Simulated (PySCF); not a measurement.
# H2Se2: levels of theory compared

Wanted: a comparison of 6 runs (PBE0/STO-3G, r2SCAN/STO-3G, wB97X-V/STO-3G, UMP2/STO-3G, CISD/STO-3G, UCCSD(T)/STO-3G) of H2Se2. The job is set up through a Python script.

Program for the calculation: PySCF 2.14.0.

4 further runs of the same task are left out: 4 set aside as unsound or not needed.

## 1. The system as given

H2Se2: 4 atoms, total charge 0, spin state singlet. One bond was lengthened or shortened from a relaxed shape.

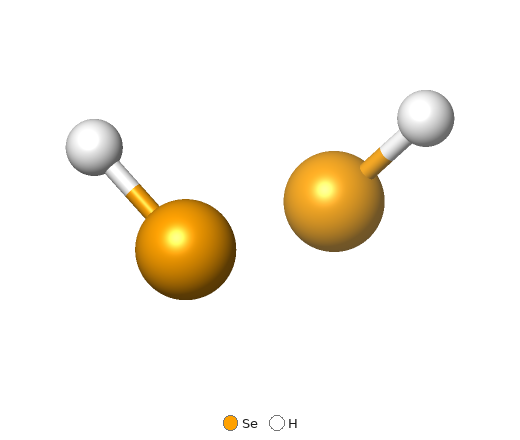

The structure, seen from a chosen angle (selenium orange, hydrogen white).

## 2. The energy at PBE0/STO-3G (run 1)

Input file input.py:

```python
from pyscf import gto, dft

mol = gto.Mole()
mol.atom = '''
Se    -2.671532    -0.601606    -1.572018
Se     2.231332    -0.738959     0.044900
H     -2.911168     2.135682    -1.763485
H      1.717100    -0.749333     2.751649
'''
mol.spin = 0
mol.basis = 'sto-3g'
mol.max_memory = 1860
mol.unit = 'bohr'
mol.verbose = 3
mol.build()

mf = dft.RKS(mol, xc='pbe0')
mf.grids.level = 5
mf.conv_tol = 1e-10
mf.kernel()
if not mf.converged:
    mf = mf.newton().run(mf.mo_coeff, mf.mo_occ)

e_tot = mf.e_tot
print('Final energy', e_tot)
```

Run with:

```bash
$ OMP_NUM_THREADS=1 python input.py
```

The log of the run:

```text
converged SCF energy = -4750.48527919349
Final energy -4750.485279193487
```

It took 1.8 s on 1 thread of AMD EPYC 9R45 (Zen 5), shared host; peak memory 0.27 GiB.

## 3. A single-point energy at r2SCAN/STO-3G (run 2)

Input file input.py:

```python
from pyscf import gto, dft

mol = gto.Mole()
mol.atom = 'Se -1.413714 -0.318356 -0.831876; Se 1.180770 -0.391040 0.023760; H -1.540524 1.130154 -0.933196; H 0.908650 -0.396530 1.456110'
mol.max_memory = 1860
mol.verbose = 4
mol.basis = 'sto-3g'
mol.build()

ks = dft.RKS(mol, xc='r2scan')
ks.conv_tol = 1e-10
ks.grids.level = 5
ks.kernel()
if not ks.converged:
    ks = ks.newton().run(ks.mo_coeff, ks.mo_occ)

etot = ks.e_tot
print('E = %.10f Eh' % etot)
```

Run with:

```bash
$ OMP_NUM_THREADS=1 python input.py
```

The log of the run:

```text
PySCF version 2.14.0

[... 73 lines left out ...]
converged SCF energy = -4751.08357625474
E = -4751.0835762547 Eh
```

Wall time 2.7 s (1 thread of AMD EPYC 9R45 (Zen 5), shared host); peak memory 0.28 GiB.

Runs 3 to 4 aren't shown in full; the table further down has their settings and results.

## 4. A single-point energy at CISD/STO-3G (run 5)

Input file input.py:

```python
from pyscf import gto, scf, ci

mol = gto.Mole()
mol.atom = 'Se -1.413714 -0.318356 -0.831876; Se 1.180770 -0.391040 0.023760; H -1.540524 1.130154 -0.933196; H 0.908650 -0.396530 1.456110'
mol.spin = 0
mol.max_memory = 1860
mol.verbose = 3
mol.basis = 'sto-3g'
mol.build()

mf = scf.RHF(mol)
mf.conv_tol = 1e-10
mf.kernel()
if not mf.converged:
    mf = mf.newton().run(mf.mo_coeff, mf.mo_occ)

cisd = ci.CISD(mf, frozen=18)
cisd.kernel()
etot = cisd.e_tot
print('Final energy', etot)
```

Run with:

```bash
$ OMP_NUM_THREADS=1 python input.py
```

The log of the run:

```text
converged SCF energy = -4748.23018227271
E(RCISD) = -4748.303694157681  E_corr = -0.07351188497550783
Final energy -4748.303694157681
```

It took 0.4 s on 1 thread of AMD EPYC 9R45 (Zen 5), shared host; peak memory 0.11 GiB.

## 5. A single-point energy at UCCSD(T)/STO-3G (run 6)

Input file input.py:

```python
from pyscf import gto, cc

mol = gto.M(
    atom='''
Se    -2.671532    -0.601606    -1.572018
Se     2.231332    -0.738959     0.044900
H     -2.911168     2.135682    -1.763485
H      1.717100    -0.749333     2.751649
''',
    unit='bohr',
    basis='sto-3g',
    max_memory=1860,
    verbose=4,
    spin=0,
)

mf = mol.UHF()
mf.conv_tol = 1e-10
mf.kernel()
if not mf.converged:
    mf = mf.newton().run(mf.mo_coeff, mf.mo_occ)
for _ in range(3):
    mo, _, stable, _ = mf.stability(return_status=True)
    if stable:
        break
    mf.kernel(mf.make_rdm1(mo, mf.mo_occ))

mycc = cc.CCSD(mf, frozen=18)
mycc.kernel()
e_t = mycc.ccsd_t()
e_tot = mycc.e_tot + e_t
print(f'total energy: {e_tot:.8f} hartree')
```

Run with:

```bash
$ OMP_NUM_THREADS=1 python input.py
```

The log of the run:

```text
PySCF version 2.14.0

[... 84 lines left out ...]
converged SCF energy = -4748.23018227537  <S^2> = 6.2437522e-10  2S+1 = 1
[... 72 lines left out ...]
converged SCF energy = -4748.23305041169  <S^2> = 0.29326234  2S+1 = 1.4741266
[... 14 lines left out ...]
Init t2, MP2 energy = -0.0394711077748123
[... 20 lines left out ...]
UCCSD converged
[... 2 lines left out ...]
total energy: -4748.30792206 hartree
```

It took 0.8 s on 1 thread of AMD EPYC 9R45 (Zen 5), shared host; peak memory 0.13 GiB.

## 6. All runs side by side

```
run            level  nlc grid  integration grid   energy (Eh)  dipole moment (D) of the reference  HOMO energy (eV)  LUMO energy (eV)  wall time
  1      PBE0/STO-3G         –                 5  -4750.485279                                1.63             -4.55             -0.35      1.8 s
  2    r2SCAN/STO-3G         –                 5  -4751.083576                                1.61             -3.49             -1.18      2.7 s
  3   wB97X-V/STO-3G         1                 5  -4750.589790                                1.62             -7.07              1.78       13 s
  4      UMP2/STO-3G         –                 –  -4748.272522                                1.62             -7.38              3.90     0.58 s
  5      CISD/STO-3G         –                 –  -4748.303694                                1.63             -7.63              3.34      0.4 s
  6  UCCSD(T)/STO-3G         –                 –  -4748.307922                                1.62             -7.38              3.90      0.8 s
```

## 7. What came out

| quantity | value |
| --- | --- |
| run 6: total energy | -4748.30792 Eh |
| run 6: dipole moment (Hartree–Fock density) | 1.62 D |
| run 6: HOMO energy (Hartree–Fock orbitals) | -7.38 eV |
| run 6: LUMO energy (Hartree–Fock orbitals) | 3.90 eV |
| run 6: HOMO–LUMO gap (Hartree–Fock orbitals) | 11.28 eV |
| run 6: correlation energy (18 core orbitals frozen) | -74.9 mEh |
| run 6: (T) correction | -0.29 mEh |
| run 6: ⟨S²⟩ of the reference determinant | 0.293 |
| run 6: T1 diagnostic | 0.037 |

**Reading.** Over runs 1, 2, 3 the dipole moment (its size) runs from 1.61 D (r2SCAN/STO-3G) to 1.63 D (PBE0/STO-3G). Over runs 1, 2, 3 the HOMO–LUMO gap runs from 2.30 eV (r2SCAN/STO-3G) to 8.84 eV (wB97X-V/STO-3G). Totals of different functionals can't be ranked against each other. In runs 1, 2, 3, 4, 5, 6 the basis is minimal, so the values are rough. Spin contamination of the reference: run 4 ⟨S²⟩ = 0.29, run 6 ⟨S²⟩ = 0.29. All runs together took 19 s, the longest 13 s.
